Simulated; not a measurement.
# Linear against cross conjugation between Au (111), pyramid

Pairs of molecules of like size differ in where the contacts sit on the π system, or in a carbonyl that crosses it. How much conductance does the cross-conjugated partner lose?

How it was computed: unnamed code, plane waves with PAW datasets, PBE, no spin-orbit coupling. The bridge and the tips are relaxed, the rest of the electrodes held; T(E) comes from matching to semi-infinite leads, and G is the program's own average at 300 K. Faces are 3×3 cells. The error column is the largest term of the program's estimate.

The runs side by side:

| pair | G, linear (G₀) | G, cross (G₀) | ratio | error terms (%) |
| --- | --- | --- | --- | --- |
| benzene, para against meta; thiolate ends | 0.28 | 0.019 | 15 | 331/314 |
| diethynylbenzene, para against meta; thiolate ends | 0.31 | 0.0072 | 44 | 19/36 |
| anthracene against anthraquinone; thiolate ends | 0.18 | 0.0047 | 38 | 56/148 |

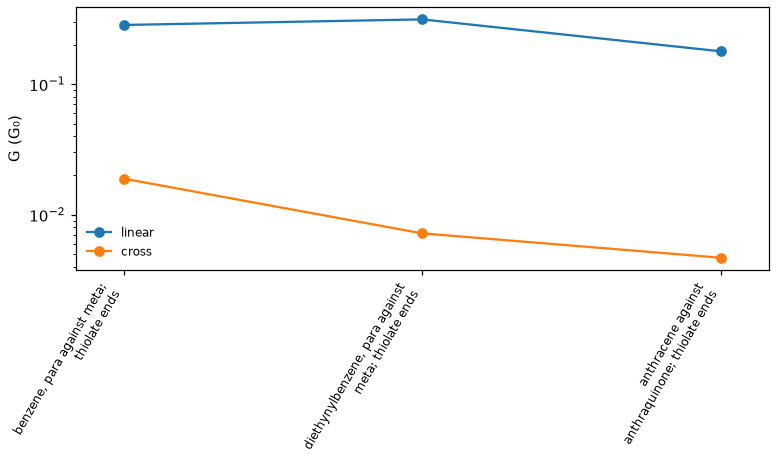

Conductance of each pair.

**Reading.** The linearly conjugated partner conducts better in 3 of 3 pairs, by a factor of 15 (benzene, para against meta; thiolate ends) to 44 (diethynylbenzene, para against meta; thiolate ends). Hückel theory expects paths through filled and empty levels to cancel for the second member of each pair. A ratio at the Fermi level doesn't prove that: it also holds the places of the two molecules' nearest resonances and the torsion of the Au–S bonds against the rings, which differs between partners, as does the strain with which a bent molecule fits the gap.

What the numbers leave out: One built geometry a row, whose anchor torsions and contact lengths can move G severalfold; rows with an error term over 50 % are rough, and junctions over 400 %, saturated chains with a gauche kink, phenylene ethynylenes twisted by over 30°, acetylide ends, chain electrodes and runs without the program's own G are left out. Semilocal functionals put frontier levels too near the Fermi level, so values are too high as a rule, most of all where a resonance reaches the Fermi level. Runs on some systems are kept out of this data set and are not in the table, so it may lack members of the series.

Wall times in the study that this comes from, which may hold more runs than are used here (SCF, transmission and DOS, PBE, k-mesh 4×4×1, cutoff 420 eV), all on 1 × NVIDIA GB200 with 16 threads of Arm Neoverse V2, shared host:

| formula | atoms | runs | wall time |
| --- | --- | --- | --- |
| H4Au89C6S2 | 101 | 2 | 8.6 to 8.9 min each |
| H4Au89C10S2 | 105 | 2 | 9 to 9.1 min each |
| H8Au89C14S2 | 113 | 1 | 9.2 min |
| H6Au89C14S2O2 | 113 | 1 | 9.2 min |
